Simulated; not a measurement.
**PtSeO (1T monolayer (Janus) type, one sheet): optics inputs, tried as typed**

Aim: run 3 optics inputs for PtSeO (1T monolayer (Janus) type, one sheet) as typed, and read from each log whether it ends well.

Program: an electronic-structure code. Level of theory: plane waves, PAW; the settings change from run to run, as each input shows. These are calculated values, not measurements.

## 1. The structure to begin with

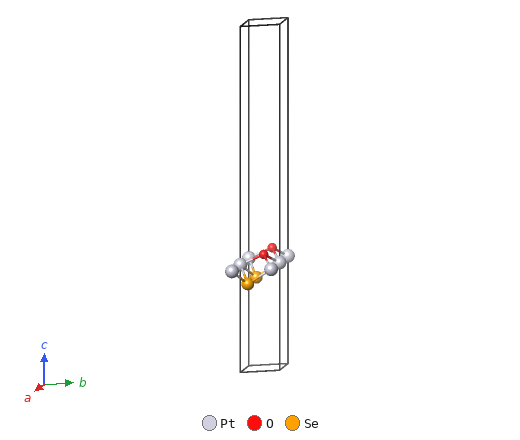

Start, viewed slightly off an axis; platinum light grey, oxygen red, selenium orange. 2×1×1 cells are drawn. Atoms on the faces are drawn again on the opposite ones.

As a file:

```xyz
3
Lattice="3.4379 0.0000 0.0000 -1.7190 2.9773 0.0000 0.0000 0.0000 29.2964" Properties=species:S:1:pos:R:3 pbc="T T T"
Pt    0.0000    0.0000    9.1246
O     0.0000    1.9849   10.0624
Se    1.7190    0.9924    7.8131
```

The cell was relaxed beforehand with r2SCAN; those runs aren't shown. The cell holds one sheet and vacuum, and is periodic in the plane alone; ε, where given, is a mean over the whole height of the cell, so ε₂ and ε₁ − 1 scale inversely with that height and aren't the sheet's own values. No run includes spin-orbit coupling, which matters for Pt.

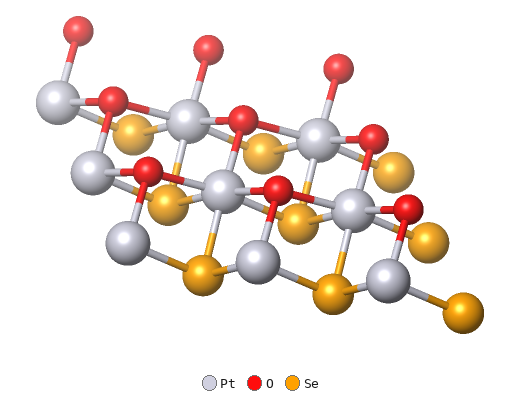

A patch of 3×3 cells of the sheet, seen at a slant, without the cell.

For scale, an earlier run with the standard settings (PBE, 6×6×1, gaussian width 0.1 eV, scissors 0 eV) gave ε∞ 3.64 (xx, yy), 2.15 (zz); tallest peak of ε₂: 4.3 at 2.60 eV.

## 2. Try 1

input.yaml

```yaml
crystal:
  lattice:
    - [3.4379100751, 0.0, 0.0]
    - [-1.7189550376, 2.977317461, 0.0]
    - [0.0, 0.0, 29.296376212]
  atoms:
    - { symbol: Pt, position: [0.0, 0.0, 0.3114578267] }
    - { symbol: O, position: [0.3333333333, 0.6666666667, 0.3434677413] }
    - { symbol: Se, position: [0.6666666667, 0.3333333333, 0.2666901228] }
  periodic: [true, true, false]
kpoints:
  mp_grid: { grid: [6, 6, 1] }
hamiltonian:
  xc: pbe
scf:
  occupations: { method: fixed }
output:
  optics:
    e_range: [0, 6]
    de: 0.2
    sigma: 0.03
    scissors: 1.5
    scheme: fermi_dirac
    bands: scf
  write_density: true
  write_potential: true
  elf: true
  volumetric_format: npy
```

Log:

```text
Engine: dft, x86_64-unknown-linux-gnu
Pseudopotentials: kind: paw
Pseudopotential: Pt, paw, valence charge 18, recommended cutoff 420 eV (normal), Pt.paw
Pseudopotential: O, paw, valence charge 6, recommended cutoff 420 eV (normal), O.paw
Pseudopotential: Se, paw, valence charge 16, recommended cutoff 420 eV (normal), Se.paw
Functional definition: PBE
  parameter kappa = 0.804
  parameter beta = 0.06672455060314922
  exchange = pbe_x(kappa = kappa, mu = beta*pi^2/3)
  correlation = pbe_c(beta = beta)
Crystal: 3 atoms, lattice volume = 299.870 Å³
Basis set: ecut = 420 eV, 5833 PW (Γ)
Bands: 24, of which v1, the nominal top of the filled ones, is band 20 counted from 1 (19 counted from 0)
Symmetry: 6 space group operations
Space group: P3m1 (ITA 156), of the structure as read, at distance tolerance 6.7e-5 Å
k-points: 7 of 36 (time reversal used)
Non-local potential: Pt, projectors of the file, l = 0: 3, l = 1: 2, l = 2: 2, l = 3: 1
Non-local potential: O, projectors of the file, l = 0: 2, l = 1: 2, l = 2: 1
Non-local potential: Se, projectors of the file, l = 0: 2, l = 1: 2, l = 2: 3, l = 3: 1
PAW form: soft (Blöchl's): semilocal exchange-correlation on the pseudo side does not see the compensation charge
PAW one-centre angular grid: Pt, 590 points (default); XC on 64 Gauss nodes
PAW one-centre angular grid: O, 110 points (default); XC on 64 Gauss nodes
PAW one-centre angular grid: Se, 590 points (default); XC on 64 Gauss nodes
Initial density: superposition of atomic densities (neutral atoms: chi_scale 0, normalization atom), corrected by the library's trained network
Initial wavefunctions: pseudopotential atomic-orbital guess
Functional: x = pbe(κ = 0.804, μ = 0.2195149727645171), c = pbe(β = 0.06672455060314922)
SCF iter   1: F=—  HF=-18557.679033 eV  |F-HF|=—  |Δ(HF+E_count)|=         —  Δρ=2.29e-3  dr2=2.42e-2  ethr=1.77e-3  ⟨swp⟩=7.9  Hψ=983  notcnv=0  defer=14
preconditioner: auto → Resta (q_TF=auto, 1.950 Å⁻¹)  ε∞=2.1  [insulator: Δε(μ)=0.869 eV  Ē_g=9.607 eV  n_scr=18 (ndim 8)  ℏωp=10.1 eV  f_vac=0.810  ε∞_Penn≈2.1  vacuum switching on, ρ_ref=6.7e-3 e/Å³]
SCF iter   2: F=—  HF=-18557.679705 eV  |F-HF|=—  |Δ(HF+E_count)|=   6.71e-4  Δρ=2.29e-3  dr2=4.59e-2  ethr=6.05e-5  ⟨swp⟩=3.4  Hψ=380  notcnv=0  defer=14
SCF iter   3: F=—  HF=-18557.679117 eV  |F-HF|=—  |Δ(HF+E_count)|=   5.88e-4  Δρ=2.08e-3  dr2=3.63e-2  ethr=6.05e-5  ⟨swp⟩=3.0  Hψ=242  notcnv=0  defer=14
SCF iter   4: F=—  HF=-18557.676691 eV  |F-HF|=—  |Δ(HF+E_count)|=   2.43e-3  Δρ=5.92e-4  dr2=3.92e-3  ethr=6.05e-5  ⟨swp⟩=2.3  Hψ=202  notcnv=0  defer=14
SCF iter   5: F=—  HF=-18557.676695 eV  |F-HF|=—  |Δ(HF+E_count)|=   4.46e-6  Δρ=2.18e-4  dr2=2.42e-4  ethr=9.80e-6  ⟨swp⟩=3.0  Hψ=244  notcnv=0  defer=14
SCF iter   6: F=—  HF=-18557.676638 eV  |F-HF|=—  |Δ(HF+E_count)|=   5.69e-5  Δρ=2.44e-4  dr2=1.84e-4  ethr=6.04e-7  ⟨swp⟩=3.0  Hψ=356  notcnv=0  defer=14
SCF iter   7: F=—  HF=-18557.676614 eV  |F-HF|=—  |Δ(HF+E_count)|=   2.39e-5  Δρ=8.32e-5  dr2=2.15e-5  ethr=4.60e-7  ⟨swp⟩=2.0  Hψ=224  notcnv=0  defer=14
SCF iter   8: F=—  HF=-18557.676612 eV  |F-HF|=—  |Δ(HF+E_count)|=   2.05e-6  Δρ=2.95e-5  dr2=2.34e-6  ethr=5.38e-8  ⟨swp⟩=2.6  Hψ=293  notcnv=0  defer=14
SCF iter   9: F=—  HF=-18557.676920 eV  |F-HF|=—  |Δ(HF+E_count)|=   3.08e-4  Δρ=5.60e-6  dr2=1.34e-7  ethr=5.85e-9  ⟨swp⟩=3.0  Hψ=331  notcnv=0  defer=14
SCF iter  10: F=—  HF=-18557.676920 eV  |F-HF|=—  |Δ(HF+E_count)|=   3.42e-8  Δρ=1.87e-6  dr2=9.95e-9  ethr=3.35e-10  ⟨swp⟩=4.3  Hψ=412  notcnv=0  defer=14
SCF iter  11: F=—  HF=-18557.676920 eV  |F-HF|=—  |Δ(HF+E_count)|=  7.60e-10  Δρ=1.35e-6  dr2=4.80e-9  ethr=2.49e-11  ⟨swp⟩=3.0  Hψ=318  notcnv=0  defer=14
SCF iter  12: F=—  HF=-18557.676920 eV  |F-HF|=—  |Δ(HF+E_count)|=   1.55e-9  Δρ=3.26e-7  dr2=4.44e-10  ethr=1.20e-11  ⟨swp⟩=3.4  Hψ=369  notcnv=0  defer=14
SCF iter  13: F=—  HF=-18557.676920 eV  |F-HF|=—  |Δ(HF+E_count)|=  2.00e-10  Δρ=7.32e-8  dr2=2.89e-11  ethr=1.11e-12  ⟨swp⟩=3.4  Hψ=326  notcnv=0  defer=14
SCF iter  14: F=-18557.676920 eV  HF=-18557.676920 eV  |F-HF|=1.46e-11  |Δ(HF+E_count)|=  3.64e-11  Δρ=2.64e-8  dr2=5.10e-12  ethr=1.00e-12  ⟨swp⟩=14.9  Hψ=872  notcnv=0
SCF 1 converged in 14 iterations: F = -18557.676920 eV  dr2 = 5.10e-12
Optics k sum: 0 of 7 k-points
[...]
WARN: The output density's exchange-correlation potential varies sharply where the density is thin. Do not read a vacuum level from v_tot or v_xc, or from such a field of the output density. On a cell that repeats whose density bears no net charge and no dipole along the vacuum's axis use v_es (v_loc + v_h of the components); under efield.dipole_correction with no amplitude use v_es + v_field, which holds any external_charges[].barrier, or the levels of the report's work_function block, which leave it out; under a non-zero efield.amplitude the vacuum is tilted and has no level; on a cell that repeats and bears such a dipole with no correction it is tilted too, and efield.dipole_correction with no amplitude gives each side of its ramp a level where efield: is served; in a cell that repeats whose density bears a net charge (total_charge, or a fill off its count) it is curved and has none; of a slab under crystal.periodic whose density bears no net charge use v_es, which has a level on each side, short of where the two are joined; of another it falls or rises all the way out and has none; of a slab beside external_charges read slab_vacuum_level instead, which it has where they leave it neutral. The grid or the basis barely resolves most such structure, and the values can differ between equally converged runs; as a rule a tighter scf.convergence.dr2_threshold does not remove it. Where the density itself ripples (under the LDA too) a higher basis.ecutwfc lessens it. The files hold the spikes' plane waves up to the density's cutoff. Files: v_tot_of_output_density and the like, and their columns of v_z.tsv (output.write_potential); v_xc_of_output_density and the like, and their columns of v_comp_z.tsv (output.write_potential_components). Measured: with its Gaussian average of σ = 0.25 Å subtracted twice, the exchange-correlation potential is over 0.1 eV at 1781 of the grid points where the equally averaged density (valence and model cores) is under 1e-3 e/Å³, and 0.834 eV at the most among them, at an averaged density of 3.4e-4 e/Å³. The input density's (outcome.potential() and, of a run that writes arrays, v_tot and v_xc) is over 0.1 eV, so measured, at 1781 points of its own thin density, 0.834 eV at the most. See output.write_potential in the manual, Limitations
SCF converged after 14 iterations
Free energy (F): -18557.676920 eV
Harris-Foulkes:  -18557.676920 eV  (|F-HF|=1.46e-11)
Internal energy: -18557.676920 eV  (E = F + TS)
E sigma→0 (E₀):  -18557.676920 eV
Fermi energy:    -6.222942 eV
--- Per-component energies (eV) ---
  E_band       = -1364.514632
  E_kinetic    = 927.333470
  E_local      = -92705.030191  (includes V_loc(G=0)·N_el)
  E_nonlocal   = -347.410162
  E_hartree    = 45679.370917
  E_xc         = -438.648602
  E_vxc        = -493.607623  (∫ρ·V_xc dr)
  E_paw        = -11522.567543  (= ΣΔE_a)
  E_vpaw       = -104.543800  (= ΣTr[D̂ρ^β])
  E_aug_tail   = 0.001862  (compensation charges beyond the density's cutoff)
  E_ewald      = 39849.273329
  E_smearing   = -0.000000  (= −TS)
  E_closure    = 0.000000  (closes the sum)
  Σ components = -18557.676920   (vs F -18557.676920, Δ=0.00e0)
--- Band table (eV; the first three rows and the last of 7) ---
  k-point 0: bands = ["-104.9545", "-59.1896", "-59.1896", "-59.0853", "-54.3532", "-54.3532", "-54.2904", "-54.2904", "-54.2657", "-23.5539", "-20.4187", "-12.1095", "-12.1095", "-11.8534", "-9.1589", "-9.1589", "-8.0765", "-7.0427", "-7.0427", "-6.6512", "-3.0171 (-3.0171°)", "-3.0171 (-3.0171°)", "-2.3276", "-1.1986"]
  k-point 1: bands = ["-104.9543", "-59.1974", "-59.1917", "-59.0846", "-54.3533", "-54.3529", "-54.2905", "-54.2901", "-54.2655", "-23.4107", "-20.3191", "-12.2591", "-11.8802", "-11.3124", "-9.8880", "-9.4772", "-8.2522", "-7.3618", "-6.8644", "-6.2407", "-4.2994", "-3.3437", "-1.6359", "-0.6191"]
  k-point 2: bands = ["-104.9539", "-59.2128", "-59.1957", "-59.0832", "-54.3533", "-54.3522", "-54.2906", "-54.2897", "-54.2650", "-23.1688", "-19.9632", "-12.3498", "-11.5128", "-11.5121", "-10.0145", "-9.5354", "-8.5183", "-7.7116", "-7.2869", "-6.5957", "-4.8055", "-3.5301", "-0.3396", "0.2269"]
  k-point 6: bands = ["-104.9536", "-59.2128", "-59.2103", "-59.0822", "-54.3533", "-54.3518", "-54.2909", "-54.2891", "-54.2647", "-23.0367", "-19.5154", "-12.3632", "-11.9124", "-10.9359", "-10.2472", "-9.5517", "-9.4644", "-7.8695", "-7.5267", "-6.5970", "-5.3944", "-3.4167", "0.2974", "1.7010"]
  ° read free of the cell's end (the report's vacuum.weakly_bound_levels)
```

Run time: 28 s. Hardware: 1 × NVIDIA H100 80GB HBM3 with 2 threads of AMD EPYC 7R13 (Zen 3), shared host; peak host memory 1.5 GiB.

From the head of optics.tsv:

```
# eps_inf(xx yy zz) = 2.539243 2.539243 1.651231
# eps_inf_bands = summed_by_request
# eps_inf_summed_bands(xx yy zz) = 2.539243 2.539243 1.651231
# eps2_relative_error = 0.0073
# eps_inf_relative_error = 0.0037
# f_sum_n_eff(xx yy zz) = 8.151432 8.151432 6.953521 of n_electrons = 40.000000
# n_bands = 24
# valid_up_to_ev = 6.560679
# least_direct_gap_ev = 1.202606e0 at k(fractional) = 0.333333 0.333333 0.000000, k_point = 6, channel = 0, bands = 19 20 (counted from 0)
```

The dielectric function from optics.tsv (yy equals xx) (narrow peaks fall between the rows):

```
E (eV)  ε₂ xx  ε₂ zz  ε₁ xx  ε₁ zz
  1.20   0.00   0.00   2.68   1.69
  1.40   0.00   0.00   2.73   1.70
  1.60   0.00   0.00   2.81   1.72
  1.80   0.00   0.00   2.90   1.74
  2.00   0.00   0.00   3.03   1.78
  2.20   0.00   0.00   3.21   1.82
  2.40   0.00   0.00   3.47   1.88
  2.60   0.00   0.01   3.95   2.03
  2.80   0.51   0.30   5.33   2.15
  3.00   3.46   0.57   3.95   1.92
  3.20   1.87   0.44   1.62   1.60
  3.40   0.85   0.26   3.12   1.72
  3.60   1.88   0.25   4.12   1.83
  3.80   2.59   0.31   3.66   1.86
  4.00   4.01   0.35   3.74   1.93
  4.20   4.07   0.41   2.01   1.99
  4.40   3.27   0.50   1.07   1.99
  4.60   3.21   0.60   1.16   2.07
  4.80   3.20   0.87   1.13   2.19
  5.00   2.84   1.13   0.72   1.68
  5.20   3.17   1.02   0.13   1.63
  5.40   2.20   1.08  -0.17   1.54
  5.60   2.10   1.32  -0.49   1.30
  5.80   1.38   0.50  -0.20   0.95
  6.00   1.02   0.36  -0.29   1.21
```

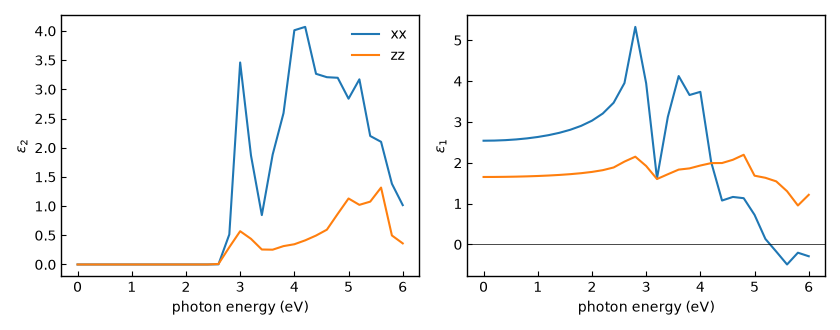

Imaginary (left) and real part (right) of the dielectric function.

Tallest peaks of ε₂ (mean of the periodic axes): 3.5 at 3.00 eV, 4.1 at 4.20 eV, 3.2 at 5.20 eV.

## 3. Try 2

Changes to input.yaml since step 2:

```diff
@@ -11,3 +11,3 @@
 kpoints:
-  mp_grid: { grid: [6, 6, 1] }
+  mp_grid: { grid: [12, 12, 1] }
 hamiltonian:
@@ -18,11 +18,7 @@
   optics:
-    e_range: [0, 6]
-    de: 0.2
-    sigma: 0.03
-    scissors: 1.5
-    scheme: fermi_dirac
+    e_range: [0.5, 30]
+    de: 0.05
+    sigma: 0.05
+    scissors: 0
+    scheme: gaussian
     bands: scf
-  write_density: true
-  write_potential: true
-  elf: true
-  volumetric_format: npy
```

Log:

```text
[... 10 set-up lines as earlier in the session ...]
Crystal: 3 atoms, lattice volume = 299.870 Å³
Basis set: ecut = 420 eV, 5833 PW (Γ)
Bands: 24, of which v1, the nominal top of the filled ones, is band 20 counted from 1 (19 counted from 0)
[... 2 set-up lines as earlier in the session ...]
k-points: 19 of 144 (time reversal used)
[... 10 set-up lines as earlier in the session ...]
SCF iter   1: F=—  HF=-18557.674587 eV  |F-HF|=—  |Δ(HF+E_count)|=         —  Δρ=2.32e-3  dr2=2.45e-2  ethr=1.77e-3  ⟨swp⟩=6.8  Hψ=3159  notcnv=0  defer=38
preconditioner: auto → Resta (q_TF=auto, 1.950 Å⁻¹)  ε∞=2.1  [insulator: Δε(μ)=0.860 eV  Ē_g=9.620 eV  n_scr=18 (ndim 8)  ℏωp=10.1 eV  f_vac=0.810  ε∞_Penn≈2.1  vacuum switching on, ρ_ref=6.7e-3 e/Å³]
SCF iter   2: F=—  HF=-18557.676050 eV  |F-HF|=—  |Δ(HF+E_count)|=   1.46e-3  Δρ=2.42e-3  dr2=5.03e-2  ethr=6.12e-5  ⟨swp⟩=4.1  Hψ=1075  notcnv=0  defer=38
SCF iter   3: F=—  HF=-18557.675188 eV  |F-HF|=—  |Δ(HF+E_count)|=   8.62e-4  Δρ=2.12e-3  dr2=3.68e-2  ethr=6.12e-5  ⟨swp⟩=3.3  Hψ=788  notcnv=0  defer=38
SCF iter   4: F=—  HF=-18557.672757 eV  |F-HF|=—  |Δ(HF+E_count)|=   2.43e-3  Δρ=6.35e-4  dr2=4.90e-3  ethr=6.12e-5  ⟨swp⟩=2.1  Hψ=549  notcnv=0  defer=38
SCF iter   5: F=—  HF=-18557.672428 eV  |F-HF|=—  |Δ(HF+E_count)|=   3.29e-4  Δρ=2.26e-4  dr2=3.49e-4  ethr=1.23e-5  ⟨swp⟩=3.1  Hψ=702  notcnv=0  defer=38
SCF iter   6: F=—  HF=-18557.672548 eV  |F-HF|=—  |Δ(HF+E_count)|=   1.19e-4  Δρ=1.95e-4  dr2=1.40e-4  ethr=8.72e-7  ⟨swp⟩=3.2  Hψ=962  notcnv=0  defer=38
SCF iter   7: F=—  HF=-18557.672525 eV  |F-HF|=—  |Δ(HF+E_count)|=   2.30e-5  Δρ=8.65e-5  dr2=3.32e-5  ethr=3.51e-7  ⟨swp⟩=2.2  Hψ=639  notcnv=0  defer=38
SCF iter   8: F=—  HF=-18557.672518 eV  |F-HF|=—  |Δ(HF+E_count)|=   7.10e-6  Δρ=1.62e-5  dr2=6.88e-7  ethr=8.30e-8  ⟨swp⟩=3.4  Hψ=911  notcnv=0  defer=38
SCF iter   9: F=—  HF=-18557.672836 eV  |F-HF|=—  |Δ(HF+E_count)|=   3.19e-4  Δρ=4.36e-6  dr2=7.22e-8  ethr=1.72e-9  ⟨swp⟩=3.5  Hψ=1170  notcnv=0  defer=38
SCF iter  10: F=—  HF=-18557.672836 eV  |F-HF|=—  |Δ(HF+E_count)|=   6.19e-9  Δρ=1.48e-6  dr2=1.06e-8  ethr=1.80e-10  ⟨swp⟩=3.6  Hψ=1103  notcnv=0  defer=38
SCF iter  11: F=—  HF=-18557.672836 eV  |F-HF|=—  |Δ(HF+E_count)|=   2.55e-9  Δρ=6.20e-7  dr2=1.29e-9  ethr=2.65e-11  ⟨swp⟩=2.2  Hψ=787  notcnv=0  defer=38
SCF iter  12: F=—  HF=-18557.672836 eV  |F-HF|=—  |Δ(HF+E_count)|=  2.00e-10  Δρ=2.23e-7  dr2=2.38e-10  ethr=3.23e-12  ⟨swp⟩=3.3  Hψ=978  notcnv=0  defer=38
SCF iter  13: F=-18557.672836 eV  HF=-18557.672836 eV  |F-HF|=3.64e-12  |Δ(HF+E_count)|=  3.27e-11  Δρ=2.78e-8  dr2=3.45e-12  ethr=1.00e-12  ⟨swp⟩=13.5  Hψ=3072  notcnv=0
SCF 1 converged in 13 iterations: F = -18557.672836 eV  dr2 = 3.45e-12
Optics k sum: 0 of 19 k-points
[...]
SCF converged after 13 iterations
Free energy (F): -18557.672836 eV
Harris-Foulkes:  -18557.672836 eV  (|F-HF|=3.64e-12)
Internal energy: -18557.672836 eV  (E = F + TS)
E sigma→0 (E₀):  -18557.672836 eV
Fermi energy:    -6.213189 eV
--- Per-component energies (eV) ---
  E_band       = -1364.435868
  E_kinetic    = 927.349756
  E_local      = -92705.101759  (includes V_loc(G=0)·N_el)
  E_nonlocal   = -347.421845
  E_hartree    = 45679.442168
  E_xc         = -438.654106
  E_vxc        = -493.614696  (∫ρ·V_xc dr)
  E_paw        = -11522.562241  (= ΣΔE_a)
  E_vpaw       = -104.533495  (= ΣTr[D̂ρ^β])
  E_aug_tail   = 0.001862  (compensation charges beyond the density's cutoff)
  E_ewald      = 39849.273329
  E_smearing   = -0.000000  (= −TS)
  E_closure    = 0.000000  (closes the sum)
  Σ components = -18557.672836   (vs F -18557.672836, Δ=0.00e0)
--- Band table (eV; the first three rows and the last of 19) ---
  k-point 0: bands = ["-104.9557", "-59.1907", "-59.1907", "-59.0860", "-54.3490", "-54.3490", "-54.2860", "-54.2860", "-54.2613", "-23.5507", "-20.4160", "-12.1084", "-12.1084", "-11.8515", "-9.1590", "-9.1590", "-8.0750", "-7.0395", "-7.0395", "-6.6488", "-3.0154 (-3.0154°)", "-3.0154 (-3.0154°)", "-2.3265", "-1.1979"]
  k-point 1: bands = ["-104.9556", "-59.1928", "-59.1913", "-59.0858", "-54.3490", "-54.3489", "-54.2860", "-54.2859", "-54.2612", "-23.5112", "-20.3932", "-12.2140", "-12.0464", "-11.6369", "-9.3478", "-9.2638", "-8.0776", "-7.3275", "-6.9641", "-6.4059", "-3.4494", "-3.1202 (-3.1202°)", "-2.1263", "-1.0452"]
  k-point 2: bands = ["-104.9555", "-59.1985", "-59.1928", "-59.0853", "-54.3490", "-54.3487", "-54.2861", "-54.2858", "-54.2611", "-23.4074", "-20.3165", "-12.2578", "-11.8791", "-11.3106", "-9.8871", "-9.4767", "-8.2512", "-7.3590", "-6.8619", "-6.2384", "-4.2980", "-3.3420", "-1.6349", "-0.6184"]
  k-point 18: bands = ["-104.9547", "-59.2139", "-59.2114", "-59.0829", "-54.3491", "-54.3476", "-54.2866", "-54.2848", "-54.2603", "-23.0332", "-19.5128", "-12.3619", "-11.9106", "-10.9341", "-10.2459", "-9.5502", "-9.4629", "-7.8680", "-7.5256", "-6.5953", "-5.3931", "-3.4150", "0.2991", "1.7027"]
  ° read free of the cell's end (the report's vacuum.weakly_bound_levels)
```

Run time: 40 s. Hardware: 1 × NVIDIA H100 80GB HBM3 with 2 threads of AMD EPYC 7R13 (Zen 3), shared host; peak host memory 1.6 GiB.

From the head of optics.tsv:

```
# eps_inf(xx yy zz) = 3.381696 3.381696 1.901183
# eps_inf_bands = summed_by_request
# eps_inf_summed_bands(xx yy zz) = 3.381696 3.381696 1.901183
# eps2_relative_error = 0.0033
# eps_inf_relative_error = 0.0037
# f_sum_n_eff(xx yy zz) = 8.175271 8.175271 6.971343 of n_electrons = 40.000000
# n_bands = 24
# valid_up_to_ev = 5.208580
# least_direct_gap_ev = 1.202204e0 at k(fractional) = 0.333333 0.333333 0.000000, k_point = 18, channel = 0, bands = 19 20 (counted from 0)
```

The dielectric function from optics.tsv (yy equals xx), one row in 6 (narrow peaks fall between the rows), cut at 5.2 eV, above which the bands summed leave lines out:

```
E (eV)  ε₂ xx  ε₂ zz  ε₁ xx  ε₁ zz
  1.05   0.00   0.00   4.15   2.09
  1.35   1.10   0.35   6.45   2.29
  1.65   2.96   0.57   1.86   1.75
  1.95   0.81   0.24   3.70   1.84
  2.25   2.54   0.31   4.07   1.96
  2.55   4.27   0.36   3.39   2.03
  2.85   3.58   0.49   1.16   2.05
  3.15   3.03   0.62   1.06   2.16
  3.45   2.86   1.28   0.71   1.82
  3.75   2.95   1.04  -0.05   1.67
  4.05   2.48   1.06  -0.20   1.41
  4.35   1.36   0.44   0.10   1.12
  4.65   0.92   0.30   0.83   1.44
  4.95   1.49   0.28  -0.73   1.95
```

Tallest peaks of ε₂ in the range shown (mean of the periodic axes): 3.6 at 1.45 eV, 4.4 at 2.60 eV, 4.1 at 2.75 eV.

[end of part 1 of 2]
